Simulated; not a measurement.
# Ca2TaO2: one candidate of a structure search

Aim: relax a trial structure of Ca2TaO2 and see where it ends.

Computed with an electronic-structure code (DFT PBE, scalar-relativistic, plane waves, PAW, unless a step's input says otherwise).

**1. The starting structure**

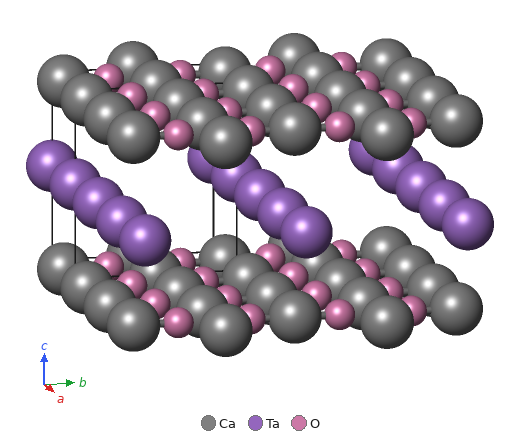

The starting structure, seen slightly off an axis (calcium grey, tantalum purple, oxygen pink). 4×2×1 cells are drawn. Atoms on the faces are drawn again on the opposite ones.

Coordinates:

```xyz
5
Lattice="2.4205 0.0000 0.0000 0.0000 4.2040 0.0000 0.0000 0.0000 4.8461" Properties=species:S:1:pos:R:3 pbc="T T T"
Ca    0.0000    2.1020    0.0000
Ca    1.2103    0.0000    0.0000
Ta    0.0000    0.0000    2.4231
O     1.2103    3.0368    0.0000
O     1.2103    1.1672    0.0000
```

The cell is invented: random cell by space group and Wyckoff sites (Pmmm, No. 47). The dimensions are guesses.

**2. The guess as it stands, on a coarse mesh**

input.yaml

```yaml
crystal:
  lattice:
    - [2.42050497, 0.0, 0.0]
    - [0.0, 4.20401261, 0.0]
    - [0.0, 0.0, 4.84612537]
  atoms:
    - { symbol: Ca, position: [0.0, 0.5, 0.0] }
    - { symbol: Ca, position: [0.5, 0.0, 0.0] }
    - { symbol: Ta, position: [0.0, 0.0, 0.5] }
    - { symbol: O, position: [0.5, 0.72236346, 0.0] }
    - { symbol: O, position: [0.5, 0.27763654, 0.0] }
basis:
  ecutwfc: 420
kpoints:
  mp_grid: { grid: [8, 4, 4] }
hamiltonian:
  xc: pbe
scf:
  occupations: { method: gaussian, width: 0.1 }
  lower_state_search: "off"
output:
  forces: true
  stress: true
  eigenvalues: true
```

Launch:

```sh
> dft run input.yaml --threads 1 --pin off --max-ram 2560MiB --backend cpu --events-out ev --progress --plain --runs-dir out
```

Log (excerpt; [...] marks lines left out):

```text
[...]
SCF converged after 10 iterations
Free energy (F): -14636.548092 eV
[...]
E sigma→0 (E₀):  -14636.541597 eV
Entropy (-TS):   -0.012991 eV (-2.598 meV/atom)
Fermi energy:    19.449159 eV
[...]
--- Forces (eV/Å), atoms counted from 1 ---
  atom   1  Ca    -0.00000000    -0.00000000     0.00000000
  atom   2  Ca     0.00000000    -0.00000000     0.00000000
  atom   3  Ta     0.00000000    -0.00000000     0.00000000
  atom   4  O      0.00000000   -34.06382985    -0.00000000
  atom   5  O      0.00000000    34.06382985     0.00000000
[...]
--- Stress (GPa, compression-positive) ---
      427.749908      -0.000000      -0.000000
       -0.000000     777.247110       0.000000
       -0.000000       0.000000      71.644872
  P = ⅓ Tr σ = 425.5473 GPa (4255.473 kbar)
--- Band table (eV; the first three rows and the last of 45) ---
[...]
```

It took 11 s on 1 thread of Intel Xeon at 2.50GHz (Skylake/Cascade Lake), shared host; peak memory 0.37 GiB.

The probe gives pressure 425.5 GPa, largest force 34.06 eV/Å, gap on this mesh none (metal). A cheap, loose relaxation comes first.

**3. Spin check on a coarse mesh**

input.yaml: that of step 2 with these lines changed.

```diff
@@ -8,3 +8,3 @@
     - { symbol: Ca, position: [0.5, 0.0, 0.0] }
-    - { symbol: Ta, position: [0.0, 0.0, 0.5] }
+    - { symbol: Ta, position: [0.0, 0.0, 0.5], spin: 1.0 }
     - { symbol: O, position: [0.5, 0.72236346, 0.0] }
@@ -24 +24,4 @@
   eigenvalues: true
+  populations: true
+magnetization:
+  spin_polarized: true
```

Launch:

```sh
> dft run input.yaml --threads 1 --pin off --max-ram 2560MiB --backend cpu --events-out ev --progress --plain --runs-dir out
```

Log (excerpt; [...] marks lines left out):

```text
[...]
SCF converged after 17 iterations
Magnetization: 0.0000 μB (22.5000 up, 22.5000 down)
Absolute magnetization: 0.0000 μB (∫|ρ↑−ρ↓|, with the PAW one-centre terms)
Spin contamination: 0.0000 ħ² per cell (⟨S²⟩ above its minimum at these occupations)
[...]
       -0.000000     777.249040       0.000000
       -0.000000       0.000000      71.645384
  P = ⅓ Tr σ = 425.5476 GPa (4255.476 kbar)
--- Band table (eV; the first three rows and the last of 90) ---
[...]
--- Löwdin populations: 5 sites ---
  site symbol       q [e]    m [muB]
     0     Ca      8.2979     0.0000
     1     Ca      7.4956    -0.0000
     2     Ta     13.5295     0.0000
     3      O      6.7439     0.0000
     4      O      6.7439     0.0000
  spilling = 0.048649 (of n_electrons = 45.000000)
```

Wall time 31 s (1 thread of Intel Xeon at 2.50GHz (Skylake/Cascade Lake), shared host); peak memory 0.41 GiB.

Per atom:

```csv
atom,Löwdin electrons
Ca1,8.30
Ca2,7.50
Ta3,13.53
O4,6.74
O5,6.74
```

The Löwdin counts miss 2.19 of the 45 electrons, which the atomic orbitals do not span, so they are no charges.

The same cell is solved with trial moments on Ta. The largest site moment that stays is 0.00 μB and the cell's total 0.00 μB. The workflow keeps spin only above 0.25 μB on a site, so the next run goes without spin.

**4. Coarse relaxation**

input.yaml: that of step 3 with these lines changed.

```diff
@@ -8,3 +8,3 @@
     - { symbol: Ca, position: [0.5, 0.0, 0.0] }
-    - { symbol: Ta, position: [0.0, 0.0, 0.5], spin: 1.0 }
+    - { symbol: Ta, position: [0.0, 0.0, 0.5] }
     - { symbol: O, position: [0.5, 0.72236346, 0.0] }
@@ -24,4 +24,6 @@
   eigenvalues: true
-  populations: true
-magnetization:
-  spin_polarized: true
+relax:
+  adjacent_minimum: "off"
+  f_tol: 0.04
+  max_steps: 70
+  cell: { stress_tol: 0.4 }
```

Launch:

```sh
> dft run input.yaml --threads 1 --pin off --max-ram 2560MiB --backend cpu --events-out ev --progress --plain --runs-dir out
```

Log:

```text
Warning: RAYON_NUM_THREADS=1 ignored (pool sized by the plan → 1); use --threads N
Engine: dft, x86_64-unknown-linux-gnu
Pseudopotentials: kind: paw
Pseudopotential: Ca, paw, valence charge 10, recommended cutoff 420 eV (normal), Ca.paw
Pseudopotential: Ta, paw, valence charge 13, recommended cutoff 420 eV (normal), Ta.paw
Pseudopotential: O, paw, valence charge 6, recommended cutoff 420 eV (normal), O.paw
Functional definition: PBE
  parameter kappa = 0.804
  parameter beta = 0.06672455060314922
  exchange = pbe_x(kappa = kappa, mu = beta*pi^2/3)
  correlation = pbe_c(beta = beta)
Crystal: 5 atoms, lattice volume = 49.313 Å³
Basis set: ecut = 420 eV, 959 PW (Γ), exchange–correlation on 36×60×72 points (8 copies of the dense FFT grid, shifted against one another)
Bands: 28, of which v1, the nominal top of the filled ones, is band 23 counted from 1 (22 counted from 0)
Symmetry: 8 space group operations
Space group: Pmmm (ITA 47), of the structure as read, at distance tolerance 3.7e-5 Å
k-points: 45 of 128
Non-local potential: Ca, projectors of the file, l = 0: 3, l = 1: 2, l = 2: 2
Non-local potential: Ta, projectors of the file, l = 0: 3, l = 1: 2, l = 2: 2, l = 3: 1
Non-local potential: O, projectors of the file, l = 0: 2, l = 1: 2, l = 2: 1
PAW form: soft (Blöchl's): semilocal exchange-correlation on the pseudo side does not see the compensation charge
PAW one-centre angular grid: Ca, 110 points (default); XC on 64 Gauss nodes
PAW one-centre angular grid: Ta, 590 points (default); XC on 64 Gauss nodes
PAW one-centre angular grid: O, 110 points (default); XC on 64 Gauss nodes
Initial density: superposition of atomic densities (neutral atoms: chi_scale 0, normalization atom), corrected by the library's trained network
Initial wavefunctions: pseudopotential atomic-orbital guess
Functional: x = pbe(κ = 0.804, μ = 0.2195149727645171), c = pbe(β = 0.06672455060314922)
SCF iter   1: F=—  HF=-14668.940742 eV  |F-HF|=—  |Δ(HF+E_count)|=         —  Δρ=3.63e-1  dr2=2.24e2  ethr=1.77e-3  ⟨swp⟩=8.3  Hψ=7372  notcnv=0
preconditioner: auto → LDOS  [metal: Δε(μ)=0.018 eV  Ē_g=13.965 eV  σ=0.100 eV  W_gap=0.10  n_scr=12 (ndim 8)  ℏωp=30.4 eV  f_vac=0.130  D(μ)=2.47/eV (n_scr^D=26)  β→1.0]
SCF iter   2: F=—  HF=-14639.705335 eV  |F-HF|=—  |Δ(HF+E_count)|=    2.92e1  Δρ=2.10e-1  dr2=1.24e1  ethr=1.77e-3  ⟨swp⟩=5.6  Hψ=4034  notcnv=0  defer=37
SCF iter   3: F=—  HF=-14637.843655 eV  |F-HF|=—  |Δ(HF+E_count)|=    1.86e0  Δρ=8.54e-2  dr2=4.89e0  ethr=1.77e-3  ⟨swp⟩=5.3  Hψ=3840  notcnv=0  defer=36
SCF iter   4: F=—  HF=-14636.569599 eV  |F-HF|=—  |Δ(HF+E_count)|=    1.27e0  Δρ=2.06e-2  dr2=3.15e-1  ethr=1.77e-3  ⟨swp⟩=3.7  Hψ=3074  notcnv=0  defer=38
SCF iter   5: F=—  HF=-14636.558052 eV  |F-HF|=—  |Δ(HF+E_count)|=   1.15e-2  Δρ=8.94e-3  dr2=5.13e-2  ethr=7.00e-4  ⟨swp⟩=3.3  Hψ=2370  notcnv=0  defer=32
SCF iter   6: F=—  HF=-14636.548324 eV  |F-HF|=—  |Δ(HF+E_count)|=   9.73e-3  Δρ=2.21e-3  dr2=1.98e-3  ethr=1.14e-4  ⟨swp⟩=2.0  Hψ=2221  notcnv=0  defer=32
SCF iter   7: F=—  HF=-14636.548295 eV  |F-HF|=—  |Δ(HF+E_count)|=   2.92e-5  Δρ=6.75e-4  dr2=2.10e-4  ethr=4.40e-6  ⟨swp⟩=2.0  Hψ=2141  notcnv=0  defer=32
SCF iter   8: F=—  HF=-14636.548294 eV  |F-HF|=—  |Δ(HF+E_count)|=   8.44e-7  Δρ=2.69e-4  dr2=4.88e-5  ethr=4.66e-7  ⟨swp⟩=2.0  Hψ=2198  notcnv=0  defer=32
SCF iter   9: F=—  HF=-14636.548092 eV  |F-HF|=—  |Δ(HF+E_count)|=   2.02e-4  Δρ=6.39e-5  dr2=2.67e-6  ethr=1.08e-7  ⟨swp⟩=2.0  Hψ=2145  notcnv=0  defer=32
SCF iter  10: F=-14636.548092 eV  HF=-14636.548092 eV  |F-HF|=2.43e-8  |Δ(HF+E_count)|=   1.09e-7  Δρ=9.90e-6  dr2=5.38e-8  ethr=2.22e-10  ⟨swp⟩=12.4  Hψ=8828  notcnv=0
SCF 1 converged in 10 iterations: F = -14636.548092 eV  dr2 = 5.38e-8
relax step   1: F+E_penalty+E_count = -14636.54809230 eV  Δ(F+E_penalty+E_count) = +0.000e0 eV  max|allowed force component| = 3.406e1 eV/Å  Δτ_max = 0.0000 Å  P = +425.547 GPa  Ω = 49.313 Å³  (10 SCF iters, dr2 threshold 1.00e-7 eV, accepted)
[... from here on, the SCF cycles and remarks between the steps are left out ...]
relax step   2: F+E_penalty+E_count = -14651.57057111 eV  Δ(F+E_penalty+E_count) = -1.502e1 eV  max|allowed force component| = 7.793e0 eV/Å  Δτ_max = 0.0370 Å  P = +305.224 GPa  Ω = 53.660 Å³  energy of the carried Pulay correction = -1.459e-2 eV  (8 SCF iters, dr2 threshold 5.00e-7 eV, accepted)
relax step   3: F+E_penalty+E_count = -14662.86238238 eV  Δ(F+E_penalty+E_count) = -1.129e1 eV  max|allowed force component| = 3.353e0 eV/Å  Δτ_max = 0.0045 Å  P = +217.956 GPa  Ω = 58.980 Å³  energy of the carried Pulay correction = -3.087e-2 eV  (8 SCF iters, dr2 threshold 5.00e-7 eV, accepted)
relax step   4: F+E_penalty+E_count = -14670.87090490 eV  Δ(F+E_penalty+E_count) = -8.009e0 eV  max|allowed force component| = 3.141e0 eV/Å  Δτ_max = 0.0012 Å  P = +160.093 GPa  Ω = 64.150 Å³  energy of the carried Pulay correction = -4.524e-2 eV  (8 SCF iters, dr2 threshold 5.00e-7 eV, accepted)
relax step   5: F+E_penalty+E_count = -14676.95915112 eV  Δ(F+E_penalty+E_count) = -6.088e0 eV  max|allowed force component| = 3.234e0 eV/Å  Δτ_max = 0.0066 Å  P = +117.431 GPa  Ω = 69.470 Å³  energy of the carried Pulay correction = -5.876e-2 eV  (8 SCF iters, dr2 threshold 5.00e-7 eV, accepted)
relax step   6: F+E_penalty+E_count = -14681.68381928 eV  Δ(F+E_penalty+E_count) = -4.725e0 eV  max|allowed force component| = 3.881e0 eV/Å  Δτ_max = 0.0139 Å  P = +87.030 GPa  Ω = 74.999 Å³  energy of the carried Pulay correction = -7.161e-2 eV  (8 SCF iters, dr2 threshold 5.00e-7 eV, accepted)
relax step   7: F+E_penalty+E_count = -14685.29820537 eV  Δ(F+E_penalty+E_count) = -3.614e0 eV  max|allowed force component| = 1.047e0 eV/Å  Δτ_max = 0.0399 Å  P = +64.965 GPa  Ω = 80.239 Å³  energy of the carried Pulay correction = -8.281e-2 eV  (9 SCF iters, dr2 threshold 5.00e-7 eV, accepted)
relax step   8: F+E_penalty+E_count = -14687.81192494 eV  Δ(F+E_penalty+E_count) = -2.514e0 eV  max|allowed force component| = 1.071e0 eV/Å  Δτ_max = 0.0282 Å  P = +42.707 GPa  Ω = 85.761 Å³  energy of the carried Pulay correction = -9.371e-2 eV  (7 SCF iters, dr2 threshold 5.00e-7 eV, accepted)
relax step   9: F+E_penalty+E_count = -14689.37534985 eV  Δ(F+E_penalty+E_count) = -1.563e0 eV  max|allowed force component| = 1.334e0 eV/Å  Δτ_max = 0.0039 Å  P = +21.609 GPa  Ω = 90.965 Å³  energy of the carried Pulay correction = -1.032e-1 eV  (8 SCF iters, dr2 threshold 5.00e-7 eV, accepted)
relax step  10: F+E_penalty+E_count = -14689.98782991 eV  Δ(F+E_penalty+E_count) = -6.125e-1 eV  max|allowed force component| = 6.711e-1 eV/Å  Δτ_max = 0.0121 Å  P = +4.643 GPa  Ω = 95.751 Å³  energy of the carried Pulay correction = -1.114e-1 eV  (7 SCF iters, dr2 threshold 5.00e-7 eV, accepted)
relax step  11: F+E_penalty+E_count = -14690.03491523 eV  Δ(F+E_penalty+E_count) = -4.709e-2 eV  max|allowed force component| = 1.700e-1 eV/Å  Δτ_max = 0.0117 Å  P = -0.040 GPa  Ω = 96.594 Å³  energy of the carried Pulay correction = -1.128e-1 eV  (6 SCF iters, dr2 threshold 5.00e-7 eV, accepted)
relax step  12: F+E_penalty+E_count = -14690.03565816 eV  Δ(F+E_penalty+E_count) = -7.429e-4 eV  max|allowed force component| = 1.403e-2 eV/Å  Δτ_max = 0.0011 Å  P = -0.056 GPa  Ω = 96.608 Å³  energy of the carried Pulay correction = -1.128e-1 eV  (4 SCF iters, dr2 threshold 5.00e-7 eV, accepted)
relax step  13: F+E_penalty+E_count = -14694.34848611 eV  Δ(F+E_penalty+E_count) = -4.313e0 eV  max|allowed force component| = 3.592e-1 eV/Å  Δτ_max = 0.0000 Å  P = +31.350 GPa  Ω = 96.608 Å³  stress off target by 5.71e1 GPa  SCF on the basis re-selected at this cell (its energy is not comparable with the rows above)  (11 SCF iters)
relax step  14: F+E_penalty+E_count = -14695.62552406 eV  Δ(F+E_penalty+E_count) = -1.277e0 eV  max|allowed force component| = 2.171e-1 eV/Å  Δτ_max = 0.0094 Å  P = +21.942 GPa  Ω = 102.767 Å³  energy of the carried Pulay correction = -1.164e-2 eV  (8 SCF iters, dr2 threshold 5.00e-7 eV, accepted)
relax step  15: F+E_penalty+E_count = -14696.51504507 eV  Δ(F+E_penalty+E_count) = -8.895e-1 eV  max|allowed force component| = 1.306e-1 eV/Å  Δτ_max = 0.0095 Å  P = +14.578 GPa  Ω = 108.866 Å³  energy of the carried Pulay correction = -2.967e-2 eV  (8 SCF iters, dr2 threshold 5.00e-7 eV, accepted)
relax step  16: F+E_penalty+E_count = -14697.09991798 eV  Δ(F+E_penalty+E_count) = -5.849e-1 eV  max|allowed force component| = 7.227e-2 eV/Å  Δτ_max = 0.0104 Å  P = +8.529 GPa  Ω = 115.030 Å³  energy of the carried Pulay correction = -4.858e-2 eV  (8 SCF iters, dr2 threshold 5.00e-7 eV, accepted)
relax step  17: F+E_penalty+E_count = -14697.42964709 eV  Δ(F+E_penalty+E_count) = -3.297e-1 eV  max|allowed force component| = 4.036e-2 eV/Å  Δτ_max = 0.0134 Å  P = +4.247 GPa  Ω = 120.506 Å³  energy of the carried Pulay correction = -6.397e-2 eV  (8 SCF iters, dr2 threshold 5.00e-7 eV, accepted)
relax step  18: F+E_penalty+E_count = -14697.56656441 eV  Δ(F+E_penalty+E_count) = -1.369e-1 eV  max|allowed force component| = 6.984e-2 eV/Å  Δτ_max = 0.0166 Å  P = +0.908 GPa  Ω = 125.649 Å³  energy of the carried Pulay correction = -7.734e-2 eV  (7 SCF iters, dr2 threshold 5.00e-7 eV, accepted)
relax step  19: F+E_penalty+E_count = -14697.57139648 eV  Δ(F+E_penalty+E_count) = -4.832e-3 eV  max|allowed force component| = 8.323e-2 eV/Å  Δτ_max = 0.0004 Å  P = -0.026 GPa  Ω = 127.007 Å³  energy of the carried Pulay correction = -8.072e-2 eV  (7 SCF iters, dr2 threshold 5.00e-7 eV, accepted)
relax step  20: F+E_penalty+E_count = -14697.57151135 eV  Δ(F+E_penalty+E_count) = -1.149e-4 eV  max|allowed force component| = 2.782e-3 eV/Å  Δτ_max = 0.0018 Å  P = -0.006 GPa  Ω = 127.130 Å³  energy of the carried Pulay correction = -8.102e-2 eV  (6 SCF iters, dr2 threshold 4.33e-7 eV, accepted)
relax step  21: F+E_penalty+E_count = -14697.83058797 eV  Δ(F+E_penalty+E_count) = -2.591e-1 eV  max|allowed force component| = 7.123e-3 eV/Å  Δτ_max = 0.0000 Å  P = +2.034 GPa  Ω = 127.130 Å³  stress off target by 3.67e0 GPa  SCF on the basis re-selected at this cell (its energy is not comparable with the rows above)  (9 SCF iters)
relax step  22: F+E_penalty+E_count = -14697.86921877 eV  Δ(F+E_penalty+E_count) = -3.863e-2 eV  max|allowed force component| = 7.862e-3 eV/Å  Δτ_max = 0.0056 Å  P = +0.629 GPa  Ω = 131.371 Å³  energy of the carried Pulay correction = -5.596e-3 eV  (7 SCF iters, dr2 threshold 5.00e-7 eV, accepted)
relax step  23: F+E_penalty+E_count = -14697.87194921 eV  Δ(F+E_penalty+E_count) = -2.730e-3 eV  max|allowed force component| = 4.618e-3 eV/Å  Δτ_max = 0.0016 Å  P = +0.014 GPa  Ω = 134.038 Å³  energy of the carried Pulay correction = -9.876e-3 eV  (8 SCF iters, dr2 threshold 5.00e-7 eV, accepted)
relax step  24: F+E_penalty+E_count = -14697.88377804 eV  Δ(F+E_penalty+E_count) = -1.183e-2 eV  max|allowed force component| = 5.061e-3 eV/Å  Δτ_max = 0.0000 Å  P = +0.052 GPa  Ω = 134.038 Å³  stress off target by 2.40e-1 GPa  SCF on the basis re-selected at this cell (its energy is not comparable with the rows above)  (7 SCF iters)
basis re-selected at this cell: Δ(F+E_penalty+E_count) = -1.183e-2 eV, ΔP = +0.038 GPa vs the last step (what re-selecting the basis moved, of the pressure what is left beyond the Pulay correction that the steps carried, after the strain that the cell walked since its last selection, with what the two solves' SCF thresholds leave and, on support functions, any second-order correction that the steps lacked; it is no measure of the basis error at this ecutwfc). This SCF's stress stands 2.40e-1 GPa from its target on what of the cell is left free (relax.cell.stress_tol is 4.00e-1 GPa) and its largest allowed force component is 5.06e-3 eV/Å (relax.f_tol is 4.00e-2 eV/Å): within both
SCF converged after 7 iterations
Free energy (F): -14697.883778 eV
Harris-Foulkes:  -14697.883778 eV  (|F-HF|=2.22e-10)
Internal energy: -14697.851896 eV  (E = F + TS)
E sigma→0 (E₀):  -14697.867837 eV
Entropy (-TS):   -0.031882 eV (-6.376 meV/atom)
Fermi energy:    4.471437 eV
--- Per-component energies (eV) ---
  E_band       = -618.685323
  E_kinetic    = 1268.166167
  E_local      = -4312.357537  (includes V_loc(G=0)·N_el)
  E_nonlocal   = 238.840034
  E_hartree    = 1613.330164
  E_xc         = -636.975656
  E_vxc        = -729.849371  (∫ρ·V_xc dr)
  E_paw        = -10427.476854  (= ΣΔE_a)
  E_vpaw       = -310.149095  (= ΣTr[D̂ρ^β])
  E_aug_tail   = 0.004941  (compensation charges beyond the density's cutoff)
  E_ewald      = -2441.383153
  E_smearing   = -0.031882  (= −TS)
  E_closure    = 0.000000  (closes the sum)
  Σ components = -14697.883778   (vs F -14697.883778, Δ=0.00e0)
--- Forces (eV/Å), atoms counted from 1 ---
  atom   1  Ca     0.00000000     0.00000000     0.00000000
  atom   2  Ca    -0.00000000     0.00000000     0.00000000
  atom   3  Ta    -0.00000000     0.00000000     0.00000000
  atom   4  O      0.00000000    -0.00506126     0.00000000
  atom   5  O      0.00000000     0.00506126     0.00000000
  max |Σ_I F_I| component: 2.84e-29 eV/Å
--- Stress (GPa, compression-positive) ---
       -0.070580       0.000000      -0.000000
        0.000000      -0.012562      -0.000000
       -0.000000      -0.000000       0.240450
  P = ⅓ Tr σ = 0.0524 GPa (0.524 kbar)
--- Band table (eV; the first three rows and the last of 45) ---
  k-point 0: bands = ["-64.3279", "-34.2889", "-33.5980", "-31.1231", "-30.6969", "-30.2838", "-15.6749", "-15.4961", "-15.3186", "-14.9221", "-14.7812", "-14.3207", "-11.2644", "-9.9045", "0.5584", "1.9654", "2.5787", "3.0260", "3.4710", "3.5274", "4.0952", "4.1084", "4.4155", "5.0090", "6.3947", "6.4240", "6.5539", "7.4858"]
[... 3 lines left out ...]
--- Relaxed structure (21 steps of the walk, 21 accepted, 3 SCFs on fresh bases) ---
  F+E_penalty+E_count = -14697.88377804 eV   max|allowed force component| = 5.061e-3 eV/Å   (the final SCF, on the basis selected at the relaxed cell)
  cell:  # Å, volume = 134.0380 Å³
    - [3.1463666308736555, -2.1372593074216866e-33, 3.114519139439781e-33]
    - [-3.7120622310643876e-33, 7.3777504916412076, 2.208718458072486e-16]
    - [6.235620419729894e-33, 2.546073846065926e-16, 5.774235788682115]
  atoms:
    - { symbol: Ca, position: [8.640509211526306e-36, 0.49999999999999983, 0.0] }
    - { symbol: Ca, position: [0.49999999999999994, -1.9600170778007874e-19, -1.987082253700783e-36] }
    - { symbol: Ta, position: [5.8432220567156715e-36, -1.9600170778008257e-19, 0.4999999999999999] }
    - { symbol: O, position: [0.49999999999999994, 0.7125496028198043, -4.725952283984967e-19] }
    - { symbol: O, position: [0.49999999999999994, 0.28745039718019527, 4.725952283984937e-19] }
```

Run time: 5.7 min. Hardware: 1 thread of Intel Xeon at 2.50GHz (Skylake/Cascade Lake), shared host; peak memory 0.49 GiB.

The steps of the relaxation:

```csv
step,E - E(step 1) (eV/cell),largest force component (eV/Å),pressure (GPa),volume (Å³)
1,0.0000,34.0638,425.55,49.31
2,-15.0225,7.7932,305.22,53.66
3,-26.3143,3.3527,217.96,58.98
4,-34.3228,3.1407,160.09,64.15
5,-40.4111,3.2337,117.43,69.47
6,-45.1357,3.8813,87.03,75.00
7,-48.7501,1.0473,64.96,80.24
8,-51.2638,1.0714,42.71,85.76
9,-52.8273,1.3343,21.61,90.97
10,-53.4397,0.6711,4.64,95.75
11,-53.4868,0.1700,-0.04,96.59
12,-53.4876,0.0140,-0.06,96.61
13,-57.8004,0.3592,31.35,96.61
14,-59.0774,0.2171,21.94,102.77
15,-59.9670,0.1306,14.58,108.87
16,-60.5518,0.0723,8.53,115.03
17,-60.8816,0.0404,4.25,120.51
18,-61.0185,0.0698,0.91,125.65
19,-61.0233,0.0832,-0.03,127.01
20,-61.0234,0.0028,-0.01,127.13
21,-61.2825,0.0071,2.03,127.13
22,-61.3211,0.0079,0.63,131.37
23,-61.3239,0.0046,0.01,134.04
24,-61.3357,0.0051,0.05,134.04
```

Step 1 is the start. Steps 13, 21, 24 each repeat the geometry before them on a plane-wave basis chosen anew, so the energy can jump there without any move.

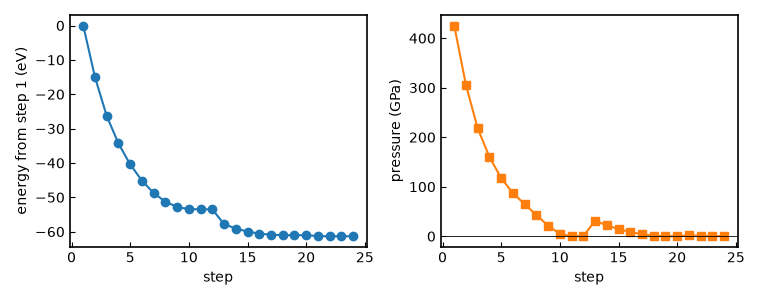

Energy and pressure along the relaxation.

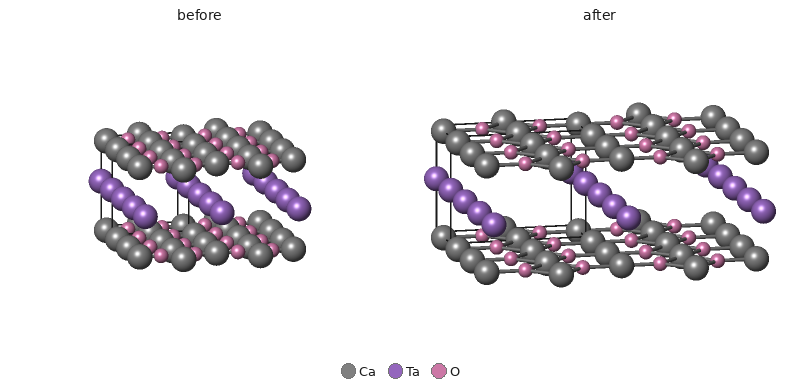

Before and after, at one scale.

|  | before | after | change |
| --- | --- | --- | --- |
| a (Å) | 2.421 | 3.146 | +30.0 % |
| b (Å) | 4.204 | 7.378 | +75.5 % |
| c (Å) | 4.846 | 5.774 | +19.2 % |
| volume (Å³/atom) | 9.86 | 26.81 | +171.8 % |
| shortest distance (Å) | 1.167 | 2.121 | +81.7 % |
| space group (0.01 Å) | Pmmm | Pmmm | same |

Forces and stress were held to the start's 8 operations: a distortion of lower symmetry was not tested.

(Part 1 of 3 ends here.)
